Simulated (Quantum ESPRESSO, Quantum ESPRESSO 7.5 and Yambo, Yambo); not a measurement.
# Excitons of WS2 (2H monolayer) on ever denser meshes

How far does the k mesh set the exciton binding of WS2 (2H monolayer)?

Calculated with Quantum ESPRESSO 7.5 and Yambo 5.3.0; PBE and many-body steps on it, plane waves.

## 1. Starting point

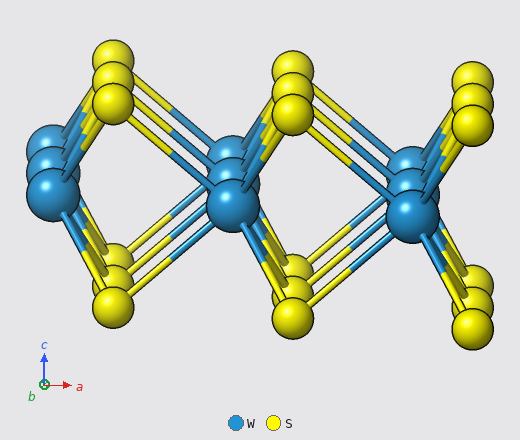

The cell as given, nearly edge on (tungsten blue, sulfur yellow). 3×3×1 cells are drawn.

The cell holds 3 atoms: 1 W and 2 S. Its edges and angles: a = 3.187 Å, b = 3.187 Å, c = 16.000 Å, α = 90.0°, β = 90.0°, γ = 120.0°. It derives from  ([{'formula': 'WS2', 'spacegroup': 194, 'source': 'prototype of the bulk crystal'}]). Vacuum lies along c.

Structure file:

```cif
data_structure
_symmetry_space_group_name_H-M 'P 1'
_symmetry_Int_Tables_number 1
_cell_length_a 3.1869
_cell_length_b 3.1869
_cell_length_c 16.0000
_cell_angle_alpha 90.000
_cell_angle_beta 90.000
_cell_angle_gamma 120.000
_cell_volume 140.73
loop_
_atom_site_label
_atom_site_type_symbol
_atom_site_fract_x
_atom_site_fract_y
_atom_site_fract_z
_atom_site_occupancy
W1 W 0.33333 0.66667 0.50000 1
S2 S 0.66667 0.33333 0.59821 1
S3 S 0.66667 0.33333 0.40179 1
```

The structure was relaxed with PBE. The runs that relaxed it are not among those shown. Spin-orbit coupling is left out unless a step names it.

## 2. Empty states on the mesh, 9×9×1 mesh, 109 bands

This step: Quantum ESPRESSO 7.5; DFT, PBE, plane waves, norm-conserving pseudopotentials.

The sums over transitions need many empty states on a uniform mesh; this step solves for them.

pw.in

```
&control
  calculation = 'nscf'
  prefix = 'x'
  outdir = 'o'
  pseudo_dir = 'pseudo'
/
&system
  ibrav = 0
  nat = 3
  ntyp = 2
  ecutwfc = 62.0
  nbnd = 109
  force_symmorphic = .true.
/
&electrons
  conv_thr = 1e-9
  electron_maxstep = 80
  diago_full_acc = .true.
  diago_thr_init = 5e-6
/
ATOMIC_SPECIES
  W 183.84 W.upf
  S 32.06 S.upf
CELL_PARAMETERS angstrom
  3.1869307851 0.0000000002 0.0000000000
  -1.5934653927 2.7599630198 0.0000000000
  0.0000000000 0.0000000000 16.0000000000
ATOMIC_POSITIONS crystal
  W 0.3333333333 0.6666666667 0.5000000000
  S 0.6666666667 0.3333333333 0.5982130861
  S 0.6666666667 0.3333333333 0.4017869139
K_POINTS automatic
  9 9 1 0 0 0
```

On the command line:

```bash
$ OMP_NUM_THREADS=1 mpirun -n 16 pw.x -nk 4 -in pw.in > pw.out
```

The log of the run:

```text
Program PWSCF v.7.5 starts

     This program is part of the open-source Quantum ESPRESSO suite
     for quantum simulation of materials; please cite
         "P. Giannozzi et al., J. Phys.:Condens. Matter 21 395502 (2009);
         "P. Giannozzi et al., J. Phys.:Condens. Matter 29 465901 (2017);
         "P. Giannozzi et al., J. Chem. Phys. 152 154105 (2020);
     in publications or presentations arising from this work. More details at

     Atomic positions and unit cell read from directory:
     o/x.save/

     Message from routine setup:
[...]
k =-0.0000 0.2566 0.0000 (  7883 PWs)   bands (ev):

[...]
36.3458  37.1916  37.3157  37.6376  38.0104  38.1487  38.8715  39.0664
    39.2579  39.5277  39.8244  40.4976  41.2305  41.4651  41.8074  42.5756
    42.7327  43.3406  43.6437  43.6530  43.7483

          k =-0.0000 0.3849 0.0000 (  7849 PWs)   bands (ev):

     [... further k-points ...]

     highest occupied, lowest unoccupied level (ev):     0.6479    2.4592

     XML data file, pseudopotentials, collected wavefunctions

=------------------------------------------------------------------------------=
   JOB DONE.
=------------------------------------------------------------------------------=
```

Wall time 10 s (16 MPI ranks of Arm Neoverse V1, shared host); peak memory 1 GiB.

This step gave:

* gap: 1.811 eV
* k of the valence top: 0.3333, 0.3333, 0
* k of the conduction bottom: 0.3333, 0.3333, 0
* least direct gap: 1.811 eV
* k points computed: 12
* lowest point of the top converged band, above the valence top: 42.54 eV

On this mesh the gap is 1.811 eV.

The density comes from a self-consistent run that is not shown.

## 3. Conversion and set-up

This step: Yambo 5.3.0; conversion and set-up on PBE, plane waves, norm-conserving pseudopotentials.

The states are converted to the many-body program's format and the q mesh is built.

On the command line:

```bash
$ (cd o/x.save; p2y > p2y.log; mv SAVE ../..); yambo > setup.log
```

The log of the run:

```text
 Yambo, version 5.3.0

 [02] CORE Variables Setup
 =========================

  [02.01] Unit cells
  ==================

  Cell kind             :  HCP
  Atoms in the cell     :  W  S
  number of W  atoms    :  1
  number of S  atoms    :  2

  List of atomic masses
  Mass of W     :  183.8400
  Mass of S     :  32.06000

  List of atomic coordinates    : [cc]
  W1       : -0.49009E-09   3.4770       15.118      order 1
  S1       :   3.01121   1.73852  18.08734  order 2
  S2       :   3.01121   1.73852  12.14828  order 3

[...]
K/Q-points units:
 rlu = crystal or reduced units; cc = cartesian coordinates; iku = interal k-units

 Q [ 1]         [rlu]:  0.000000  0.000000  0.000000
 Q [ 2]         [rlu]: -0.48543E-17  0.11111       0.0000
 Q [ 3]         [rlu]: -0.97086E-17  0.22222       0.0000
[...]
Q [ 8]         [rlu]:  0.111111  0.333333  0.000000
 Q [ 9]         [rlu]:  0.111111  0.444444  0.000000
 Q [10]         [rlu]:  0.222222  0.222222  0.000000
 Q [11]         [rlu]:  0.222222  0.333333  0.000000
 Q [12]         [rlu]:  0.333333  0.333333  0.000000

  [03.01] X indexes
  =================

   [03.01.01] Sigma indexes
   ========================

 [06] Game Over & Game summary
```

## 4. Screening and self-energy, 9×9×1 mesh, 109 bands, screening to 129.3 eV

Now the one-shot GW correction: screening in the RPA, then the self-energy of the levels asked for.

This step: G0W0 on PBE, plane waves, norm-conserving pseudopotentials.

gw1.in

```
HF_and_locXC
gw0
dyson
ppa
em1d
rim_cut
rim_w
RandQpts= 3000000
RandGvec= 100 RL
CUTGeo= "slab z"
RandGvecW= 9 RL
EXXRLvcs= 62 Ry
VXCRLvcs= 248 Ry
Chimod= "HARTREE"
% BndsRnXp
 1 | 109 |
%
NGsBlkXp= 9.5 Ry
% LongDrXp
 1 | 1 | 0 |
%
% GbndRnge
 1 | 109 |
%
DysSolver= "n"
ExtendOut
PPAPntXp= 27.21138 eV
% QPkrange
 12 | 12 | 12 | 15 |
 1 | 1 | 12 | 15 |
%
```

On the command line:

```bash
$ OMP_NUM_THREADS=2 mpirun -n 8 yambo -F gw1.in -J gw1 -C gw1 > gw1.log
```

The log of the run:

```text
 Yambo, version 5.3.0

 [02] CORE Variables Setup
 =========================

  [... cell, symmetries and grids as in the set-up ...]

  [02.05] Energies & Occupations
  ==============================

  [X] === General ===
  [X] Electronic Temperature                        :  0.000000  0.000000 [eV K]
  [X] Bosonic    Temperature                        :  0.000000  0.000000 [eV K]
  [X] Finite Temperature mode                       : no
  [X] El. density                                   :  0.18475E+24 [cm-3]
[...]
QP @ state[ 1 ] b range                          :  12  15
  QP @ state[ 2 ] K range                          :  12  12
  QP @ state[ 2 ] b range                          :  12  15
  GF energies kind                                 : Perdew, Burke & Ernzerhof(X)+Perdew, Burke & Ernzerhof(C)
  GF WF`s kind                                     : Perdew, Burke & Ernzerhof(X)+Perdew, Burke & Ernzerhof(C)
  Xs energies kind                                 : Perdew, Burke & Ernzerhof(X)+Perdew, Burke & Ernzerhof(C)
  Xs WF`s kind                                     : Perdew, Burke & Ernzerhof(X)+Perdew, Burke & Ernzerhof(C)

 [14] Game Over & Game summary
```

Numbers from this step:

| Property | Result |
| --- | --- |
| G0W0 gap on the points computed | 2.864 eV |
| starting gap on the mesh | 1.811 eV |
| k of the valence top | 0.3333, 0.3333, 0 |
| k of the conduction bottom | 0.3333, 0.3333, 0 |
| least direct G0W0 gap on the computed points | 2.864 eV |

The gap on the mesh goes from 1.81 eV to 2.86 eV, a correction of +1.05 eV.

The gap opens by 1.052 eV; the next steps shift the empty bands rigidly by 1.052 eV. The exciton steps add spin-orbit coupling, which this shift does not hold.

## 5. Empty states on the mesh, 9×9×1 mesh, 58 bands

This step: Quantum ESPRESSO 7.5; DFT, PBE with spin-orbit coupling, plane waves, norm-conserving pseudopotentials.

pw.in: that of step 2 with these lines changed.

```diff
@@ -11,4 +11,6 @@
   ecutwfc = 62.0
-  nbnd = 109
+  nbnd = 58
   force_symmorphic = .true.
+  noncolin = .true.
+  lspinorb = .true.
 /
```

On the command line:

```bash
$ OMP_NUM_THREADS=1 mpirun -n 16 pw.x -nk 4 -in pw.in > pw.out
```

The log of the run:

```text
[banner, memory and clock lines left out]
Program PWSCF v.7.5 starts

     Atomic positions and unit cell read from directory:
     o/x.save/

     Message from routine setup:
     using ibrav=0 with symmetry is DISCOURAGED, use correct ibrav instead

     bravais-lattice index     =            0
     lattice parameter (alat)  =       6.0224  a.u.
     unit-cell volume          =     949.7132 (a.u.)^3
     number of atoms/cell      =            3
     number of atomic types    =            2
     number of electrons       =        26.00
[...]
13.3557  13.3558

          k =-0.0000 0.1283 0.0000 (  7865 PWs)   bands (ev):

[...]
13.4092  13.4092

          k =-0.0000 0.2566 0.0000 (  7883 PWs)   bands (ev):

[...]
8.8037   8.8037   9.6433   9.6433   9.7819   9.7819  10.5161  10.5161
    11.8297  11.8297  12.1308  12.1308  12.8383  12.8383  12.9504  12.9504
    13.6730  13.6731

          k =-0.0000 0.3849 0.0000 (  7849 PWs)   bands (ev):

     [... further k-points ...]

     highest occupied, lowest unoccupied level (ev):     0.8718    2.4273

     XML data file, pseudopotentials, collected wavefunctions
```

It took 9.4 s on 16 MPI ranks; peak memory 1.1 GiB.

This step gave:

| Item | Value |
| --- | --- |
| gap | 1.555 eV |
| k of the valence top | 0.3333, 0.3333, 0 |
| k of the conduction bottom | 0.3333, 0.3333, 0 |
| least direct gap | 1.555 eV |
| k points computed | 12 |
| lowest point of the top converged band, above the valence top | 12.28 eV |

On this mesh the gap is 1.555 eV.

The density comes from a self-consistent run that is not shown, made with spin-orbit coupling and fully relativistic files.

## 6. Conversion and set-up

This step: Yambo 5.3.0; conversion and set-up on PBE with spin-orbit coupling, plane waves, norm-conserving pseudopotentials.

On the command line:

```bash
$ (cd o/x.save; p2y > p2y.log; mv SAVE ../..); yambo > setup.log
```

The log of the run:

```text
 Yambo, version 5.3.0

 [02] CORE Variables Setup
 =========================

  [02.01] Unit cells
  ==================

  Cell kind             :  HCP
  Atoms in the cell     :  W  S
  number of W  atoms    :  1
  number of S  atoms    :  2

  List of atomic masses
  Mass of W     :  183.8400
  Mass of S     :  32.06000

  List of atomic coordinates    : [cc]
  W1       : -0.49009E-09   3.4770       15.118      order 1
  S1       :   3.01121   1.73852  18.08734  order 2
  S2       :   3.01121   1.73852  12.14828  order 3

[...]
K/Q-points units:
 rlu = crystal or reduced units; cc = cartesian coordinates; iku = interal k-units

 Q [ 1]         [rlu]:  0.000000  0.000000  0.000000
 Q [ 2]         [rlu]: -0.48543E-17  0.11111       0.0000
 Q [ 3]         [rlu]: -0.97086E-17  0.22222       0.0000
[...]
Q [ 8]         [rlu]:  0.111111  0.333333  0.000000
 Q [ 9]         [rlu]:  0.111111  0.444444  0.000000
 Q [10]         [rlu]:  0.222222  0.222222  0.000000
 Q [11]         [rlu]:  0.222222  0.333333  0.000000
 Q [12]         [rlu]:  0.333333  0.333333  0.000000

  [03.01] X indexes
  =================

   [03.01.01] Sigma indexes
   ========================

 [06] Game Over & Game summary
```

[end of part 1 of 4]

[Paths, hosts, dates, memory and timing lines, banners, echoed tables and standing remarks are left out of the program output.]

[Logs are printed without paths, hosts, clocks, repeated set-up lines and the standing remarks that a program may print on its own settings, such as how far it seeks lower states.]

[Runs of the session that timed out or met a known fault of the program may be left out.]

[Hosts, paths, dates, database ids (printed as entryN), source tags and the programs' standing remarks are cut or masked in the printed files.]
